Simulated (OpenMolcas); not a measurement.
## Excited-state calculation, with input and output: GaNH$_{3}$ (part 1 of 3)

System: GaNH$_{3}$, multiplicity 2.
Method: CASSCF/def2-TZVP (OpenMolcas 26.06).

The geometry comes from this level: PBE0-D4/def2-TZVP.

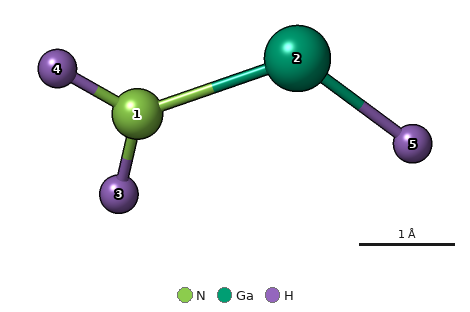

Figure 1. The structure (ball-and-stick view, seen at a tilt; atoms are numbered from 1 in the order of the input). Sticks mark near contacts.

## Summary

- outcome: converged
- total energy: −1979.450983 hartree
- CASSCF energy: −1979.450983 hartree
- basis functions: 97
- hardware: 1 thread of Intel Xeon (Granite Rapids), 64 GiB of memory available, shared host
- wall time: 6.6 s
- peak memory: 0.089 GiB

## Input file
```
* GaH3N CASSCF

&gateway
 coord
 5
 angstrom
 N       -0.211900      -0.684000       0.064700
 Ga       0.815500       0.782900       0.417000
 H       -0.946800      -0.701300      -0.625100
 H       -0.115200      -1.569300       0.532000
 H        0.508200       2.097900      -0.430100
 basis=def2-TZVP
 group=NoSym
 ricd

&seward

&rasscf
 fileorb=$CurrDir/step1.RasOrb
 spin=2
 nactel=7 0 0
 inactive=17
 ras2=6
 ciroot=5 5 1
 orblisting=NoCore
 orbappear=Compact
```

Run as:
```bash
export MOLCAS_MEM=1860
pymolcas step2.inp > step2.log
```

## Output
```
--- Start Module: gateway ---

                                              &GATEWAY

                       available to each process: 1.9 GB of memory, 1 thread

++    Symmetry information:
      ---------------------

                    Character Table for C1

                             E
                    a        1  x, y, xy, Rz, z, xz, Ry, yz, Rx, I
--

++    Basis set information:
      ----------------------

      Basis set label: N.DEF2-TZVP.........

      Electronic valence basis set:
      ------------------
      Associated Effective Charge   7.000000 au
      Associated Actual Charge      7.000000 au
      Nuclear Model: Point charge

      Shell  nPrim  nBasis  Cartesian Spherical Contaminant
         s      11       5        X
         p       6       3        X
         d       2       2                 X
         f       1       1                 X

      Basis set label: GA.DEF2-TZVP.........

      Electronic valence basis set:
      ------------------
      Associated Effective Charge  31.000000 au
      Associated Actual Charge     31.000000 au
      Nuclear Model: Point charge

      Shell  nPrim  nBasis  Cartesian Spherical Contaminant
         s      17       6        X
         p      12       5        X
         d       8       4                 X
         f       1       1                 X

      Basis set label: H.DEF2-TZVP.........

      Electronic valence basis set:
      ------------------
      Associated Effective Charge   1.000000 au
      Associated Actual Charge      1.000000 au
      Nuclear Model: Point charge

      Shell  nPrim  nBasis  Cartesian Spherical Contaminant
         s       5       3        X
         p       1       1        X
--

++    Molecular structure info:
      -------------------------

                    ************************************************
                    **** Cartesian Coordinates / bohr, angstrom ****
                    ************************************************

     Center  Label                x              y              z                     x              y              z
        1      N1              -0.400433      -1.292573       0.122265             -0.211900      -0.684000       0.064700
        2      GA2              1.541072       1.479467       0.788016              0.815500       0.782900       0.417000
        3      H3              -1.789193      -1.325265      -1.181268             -0.946800      -0.701300      -0.625100
        4      H4              -0.217696      -2.965547       1.005334             -0.115200      -1.569300       0.532000
        5      H5               0.960359       3.964456      -0.812771              0.508200       2.097900      -0.430100

                    ***************************************
                    *    InterNuclear Distances / bohr    *
                    ***************************************

               1 N1            2 GA2           3 H3            4 H4            5 H5
    1 N1       0.000000
    2 GA2      3.449183        0.000000
    3 H3       1.904973        4.778625        0.000000
    4 H4       1.900539        4.785252        3.152991        0.000000
    5 H5       5.510209        3.012461        5.973021        7.260735        0.000000

                    *******************************************
                    *    InterNuclear Distances / angstrom    *
                    *******************************************

               1 N1            2 GA2           3 H3            4 H4            5 H5
    1 N1       0.000000
    2 GA2      1.825229        0.000000
    3 H3       1.008068        2.528739        0.000000
    4 H4       1.005722        2.532246        1.668491        0.000000
    5 H5       2.915877        1.594126        3.160786        3.842215        0.000000

                    **************************************
                    *    Valence Bond Angles / degree    *
                    **************************************
                          Atom centers                 Phi
                      3 H3       1 N1       4 H4       111.90
--

            Nuclear Potential Energy             95.41992685 au

--- Stop Module: gateway /rc=_RC_ALL_IS_WELL_ ---

--- Start Module: seward ---

                                              &SEWARD

                       available to each process: 1.9 GB of memory, 1 thread

               SEWARD will generate:
                  Multipole Moment integrals up to order  2
                  Kinetic Energy integrals
                  Nuclear Attraction integrals (point charge)
                  One-Electron Hamiltonian integrals
                  Velocity integrals
                  Orbital angular momentum around (  1.1583   0.9720   0.6402 )
                  Velocity quadrupole around (  1.1583   0.9720   0.6402 )
                  RI decomposed two-electron repulsion integrals stored Cholesky style
                   - acCD auxiliary basis
                   - CD Threshold:   1.00E-04

                   Integrals are discarded if absolute value <: 1.00E-14
                   Integral cutoff threshold is set to       <: 1.00E-16

            Nuclear Potential Energy             95.41992685 au

      Basis set specifications :
      Symmetry species         a
      Basis functions           97

--- Stop Module: seward /rc=_RC_ALL_IS_WELL_ ---

--- Start Module: rasscf ---

                                              &RASSCF

                       available to each process: 1.9 GB of memory, 1 thread

      Header of the ONEINT file:
      --------------------------

      OrdInt status: non-squared

      Cartesian coordinates in angstrom:
      -----------------------------------------------------
      No.  Label        X            Y            Z
      -----------------------------------------------------
       1   N1        -0.21190000  -0.68400000   0.06470000
       2   GA2        0.81550000   0.78290000   0.41700000
       3   H3        -0.94680000  -0.70130000  -0.62510000
       4   H4        -0.11520000  -1.56930000   0.53200000
       5   H5         0.50820000   2.09790000  -0.43010000
      -----------------------------------------------------
      Nuclear repulsion energy =   95.41992685

++    Wave function specifications:
      -----------------------------

      Number of closed shell electrons          34
      Number of electrons in active shells       7
      Max number of holes in RAS1 space          0
      Max nr of electrons in RAS3 space          0
      Number of inactive orbitals               17
      Number of active orbitals                  6
      Number of secondary orbitals              74
      Spin quantum number                      0.5
      State symmetry                             1
--

++    Orbital specifications:
      -----------------------

      Symmetry species                           1
                                                 a
      Frozen orbitals                            0
      Inactive orbitals                         17
      Active orbitals                            6
      RAS1 orbitals                              0
      RAS2 orbitals                              6
      RAS3 orbitals                              0
      Secondary orbitals                        74
      Deleted orbitals                           0
      Number of basis functions                 97
--

++    CI expansion specifications:
      ----------------------------

      Number of CSFs                           210
      Number of determinants                   300
      Number of root(s) required                 5
      Root chosen for geometry opt.              5
      CI roots used                              1     2     3     4     5
      weights                                0.200 0.200 0.200 0.200 0.200
      highest root included in the CI            5
      max. size of the explicit Hamiltonian    200
--

++    Optimization specifications:
      ----------------------------

      RASSCF algorithm: LK RI/DF
      Maximum number of macro iterations       200
      Maximum number of SX iterations          100
      Threshold for RASSCF energy            1.000E-08
      Threshold for max MO rotation          1.000E-01
      Threshold for max BLB element          1.000E-04
      Level shift parameter                  5.000E-01
      Make Quasi-Newton update
--

      The MO-coefficients are taken from the file:
      step1.RasOrb
      Title: RASSCF canonical orbitals for CASPT2

      Total molecular charge    0.00

      ************************************************************************************************************************
      *                                            Wave function control section                                             *
      ************************************************************************************************************************

                                         RASSCF iterations: Energy and convergence statistics
                                         ----------------------------------------------------

          iter iter root      energy       change     param      element    value   shift minimum  type update hh:mm:ss
 Nr of preliminary CI iterations:   1
      Total energies have been shifted. Add                -1000.00 au
        1   1   43    0  -979.29390077    0.00E+00   8.68E-02   20  37 1  4.89E-02*  0.37   0.00    SX    NO    0:00:00
        2   3   20    0  -979.31517491   -2.13E-02* -5.04E-02   16  73 1 -1.68E-02*  0.34   0.00    SX    NO    0:00:00
        3   3   10    0  -979.32022903   -5.05E-03* -3.67E-02   22  33 1  1.04E-02*  0.34   0.00    SX    NO    0:00:00
        4   3   10    0  -979.32241869   -2.19E-03* -3.29E-02   22  33 1  6.28E-03*  0.34   0.00    SX    NO    0:00:00
        5   3    9    0  -979.32340646   -9.88E-04* -4.20E-02   22  33 1  3.83E-03*  0.34   2.50    LS   YES    0:00:00
        6   3    9    0  -979.32416412   -7.58E-04* -3.04E-02   23  25 1 -2.56E-03*  0.34   1.81    LS   YES    0:00:00
        7   3    9    0  -979.32434892   -1.85E-04* -2.63E-02   16  73 1  2.90E-03*  0.34   1.10    QN   YES    0:00:00
        8   3    9    0  -979.32453464   -1.86E-04* -3.56E-02   22  33 1 -1.59E-03*  0.34   2.50    LS   YES    0:00:00
        9   3    9    0  -979.32465917   -1.25E-04* -2.70E-02    6  97 1  3.21E-03*  0.34   1.32    QN   YES    0:00:00
       10   3    9    0  -979.32474916   -9.00E-05*  1.53E-02   20  67 1  1.40E-03*  0.34   1.42    QN   YES    0:00:00
       11   3    8    0  -979.32477550   -2.63E-05*  5.31E-03    8  81 1  6.55E-04*  0.34   1.22    QN   YES    0:00:00
       12   3    8    0  -979.32478214   -6.64E-06* -2.02E-03    8  81 1 -3.84E-04*  0.34   1.34    QN   YES    0:00:00
       13   3    7    0  -979.32478429   -2.15E-06* -1.40E-03   16  73 1  2.05E-04*  0.34   1.28    QN   YES    0:00:00
       14   3    7    0  -979.32478484   -5.47E-07* -1.58E-03   23  24 1  6.42E-05   0.34   1.58    QN   YES    0:00:00
       15   3    7    0  -979.32478514   -3.01E-07*  1.72E-03   19  25 1  6.80E-05   0.34   1.71    QN   YES    0:00:00
       16   3    6    0  -979.32478534   -2.02E-07* -1.51E-03   20  67 1  6.97E-05   0.34   1.65    QN   YES    0:00:00
       17   3    6    0  -979.32478546   -1.23E-07* -9.77E-04   17  26 1 -3.67E-05   0.34   1.59    QN   YES    0:00:00
       18   3    6    0  -979.32478553   -6.36E-08*  4.53E-04   17  26 1 -2.40E-05   0.34   1.53    QN   YES    0:00:00
       19   3    6    0  -979.32478555   -2.82E-08* -2.67E-04   19  25 1 -2.01E-05   0.34   1.50    QN   YES    0:00:00
       20   1    5    0  -979.32478556   -9.73E-09  -1.41E-04   19  25 1 -1.20E-05   0.34   1.11    QN   YES    0:00:00
      Convergence after 20 iterations
       21   1    5    0  -979.32478557   -2.68E-09  -1.41E-04   17  26 1  6.62E-06   0.34   1.11    QN   YES    0:00:00

      ************************************************************************************************************************
                                                      Wave function printout:
                       occupation of active orbitals, and spin coupling of open shells (u,d: Spin up or down)
      ************************************************************************************************************************

      Note: transformation to natural orbitals
      has been made, which may change the order of the CSFs.

      printout of CI-coefficients larger than  0.05 for root  1
      energy=   -1979.450983
      conf/sym  111111     Coeff  Weight
             1  222u00  -0.96036 0.92229
             3  22200u   0.18278 0.03341
             5  22udu0   0.11976 0.01434
             6  22uud0  -0.06981 0.00487
            19  2u2u0d  -0.05046 0.00255
            32  220u20  -0.07519 0.00565

      printout of CI-coefficients larger than  0.05 for root  2
      energy=   -1979.339759
      conf/sym  111111     Coeff  Weight
             2  2220u0  -0.81966 0.67185
             4  22u200   0.51822 0.26855
             7  22u020  -0.12809 0.01641
            20  2u20ud  -0.05417 0.00293
            24  u22ud0   0.07673 0.00589
            31  2202u0   0.09754 0.00951

      printout of CI-coefficients larger than  0.05 for root  3
      energy=   -1979.319677
      conf/sym  111111     Coeff  Weight
             2  2220u0  -0.53097 0.28193
             4  22u200  -0.80203 0.64326
             7  22u020   0.12282 0.01508
            12  22u002   0.06122 0.00375
            14  2u2du0  -0.06383 0.00407
            23  u22du0  -0.05861 0.00344
            24  u22ud0   0.05400 0.00292
            31  2202u0  -0.13450 0.01809
            71  0222u0   0.05029 0.00253
            82  2uu20d   0.06684 0.00447
            89  u2ud20   0.05373 0.00289

      printout of CI-coefficients larger than  0.05 for root  4
      energy=   -1979.272703
      conf/sym  111111     Coeff  Weight
             1  222u00  -0.06272 0.00393
             3  22200u   0.40036 0.16029
             5  22udu0  -0.83141 0.69125
             6  22uud0   0.23551 0.05547
             9  22u0du   0.05056 0.00256
            13  2u2200  -0.16929 0.02866
            19  2u2u0d  -0.05124 0.00263
            32  220u20   0.15725 0.02473
            39  2ud2u0   0.11098 0.01232
            47  u2d2u0   0.05669 0.00321

      printout of CI-coefficients larger than  0.05 for root  5
      energy=   -1979.240806
      conf/sym  111111     Coeff  Weight
             1  222u00   0.18903 0.03573
             3  22200u   0.82086 0.67381
             5  22udu0   0.38225 0.14612
             6  22uud0   0.14140 0.01999
             9  22u0du   0.16690 0.02785
            11  22u0ud  -0.07322 0.00536
            13  2u2200   0.20227 0.04091
            19  2u2u0d   0.06184 0.00382
            26  u22d0u   0.08210 0.00674
            35  22002u  -0.07589 0.00576
            73  02220u  -0.06361 0.00405
            79  2uu2d0   0.05794 0.00336
            81  2uuddu   0.08379 0.00702

      Natural orbitals and occupation numbers for root  1
      sym 1:   1.995288   1.987851   1.969669   0.999156   0.034740   0.013296

      Natural orbitals and occupation numbers for root  2
      sym 1:   1.982866   1.978464   1.685201   0.588990   0.749434   0.015046

      Natural orbitals and occupation numbers for root  3
      sym 1:   1.977598   1.986359   1.314619   1.365638   0.330241   0.025543

      Natural orbitals and occupation numbers for root  4
      sym 1:   1.994647   1.951873   1.233179   0.873903   0.768677   0.177722

      Natural orbitals and occupation numbers for root  5
      sym 1:   1.981243   1.930382   1.781036   0.287851   0.223747   0.795742
```
